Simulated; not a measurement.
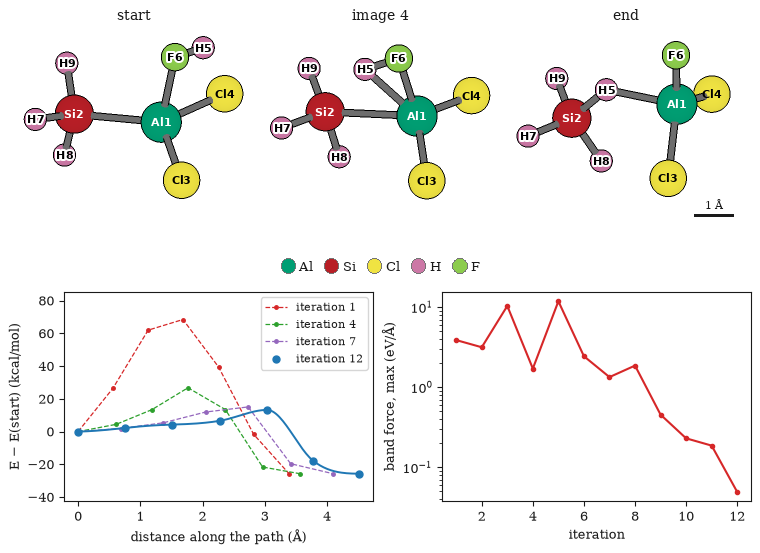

NEB run on AlSiH₄Cl₂F. Images are numbered from 0 (start) to 6 (end). The plot follows the band through its iterations. A ball-and-stick model, seen at a tilt.

Computed with an electronic-structure code, RKS PBE0-D4/def2-SVP. Settings: 5 movable images; climbing image.

### How did the profile develop, and is the result final?

The run is converged, with reservations. The band converged in 12 iterations. The largest component of the band force went from 3.9 to 0.049 eV/Å. The climbing image converged on the top of the path. The largest force component is 0.21 eV/Å at the start and 0.55 eV/Å at the end; unless such forces sit on atoms held in place, that end is no minimum, and the barrier measured from it can be far off. The first iteration put the highest image at 68.5 kcal/mol. The highest point, image 4, lies 13.3 kcal/mol above the start and 39.0 kcal/mol above the end; the end is at −25.7 kcal/mol relative to the start.

The run behind this (9 atoms in its input) needed 80 s (wall time) on 8 threads of Arm Neoverse V1. Launch command: `dft run in.yaml --threads 8 --pin off --events-out ev --progress --plain --max-ram 19148MiB`. The host was shared with other jobs. The program was a development build.
